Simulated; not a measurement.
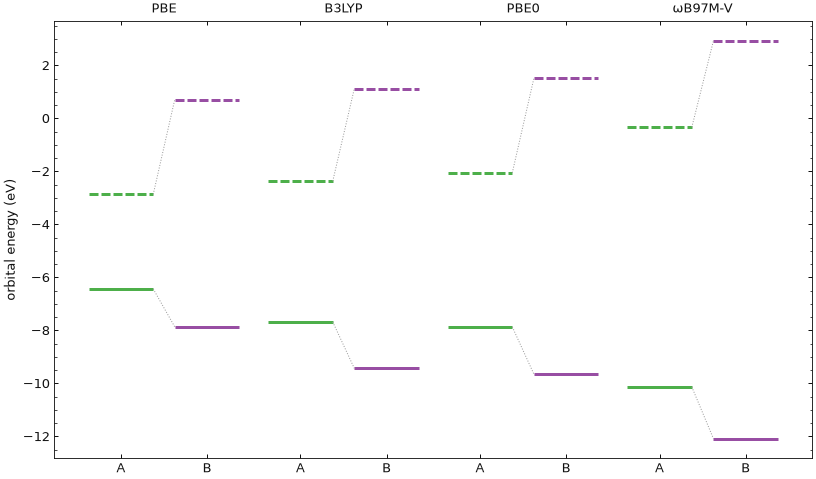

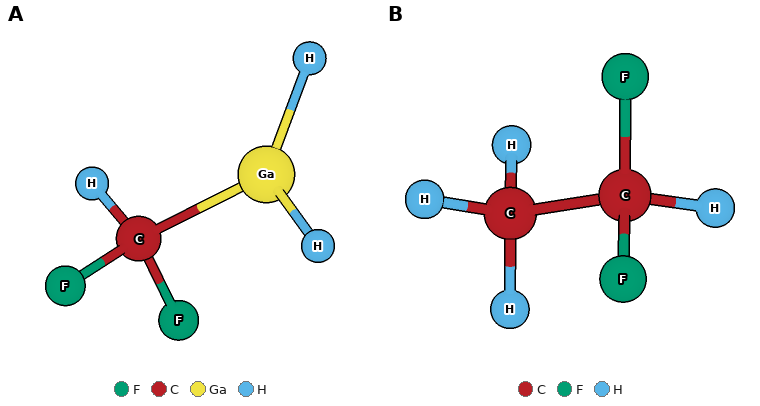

One change: A, CH₃F₂Ga (SMILES F[CH](F)[GaH2]), becomes B, C₂H₄F₂ (SMILES CC(F)F). GaH₂ on C is replaced by CH₃. HOMO (solid) and LUMO (dashed) computed in def2-TZVPP at PBE0-D4/def2-TZVP geometries, both minima by their frequencies, gas phase. Empty levels above zero depend strongly on the basis.

Q: What does the change do to HOMO and LUMO?

A: PBE: the HOMO falls by 1.43 eV, the LUMO rises by 3.58 eV, and the separation goes from 3.57 to 8.58 eV. B3LYP: the HOMO falls by 1.75 eV, the LUMO rises by 3.48 eV, and the separation goes from 5.32 to 10.55 eV. PBE0: the HOMO falls by 1.78 eV, the LUMO rises by 3.56 eV, and the separation goes from 5.82 to 11.15 eV. ωB97M-V: the HOMO falls by 1.95 eV, the LUMO rises by 3.25 eV, and the separation goes from 9.80 to 15.00 eV.

Q: Do the functionals agree on the effect?

A: They agree on the direction for both levels; the HOMO shift lies between −1.95 and −1.43 eV and the LUMO shift between 3.25 and 3.58 eV, while the separations themselves differ by up to 6.4 eV between functionals.
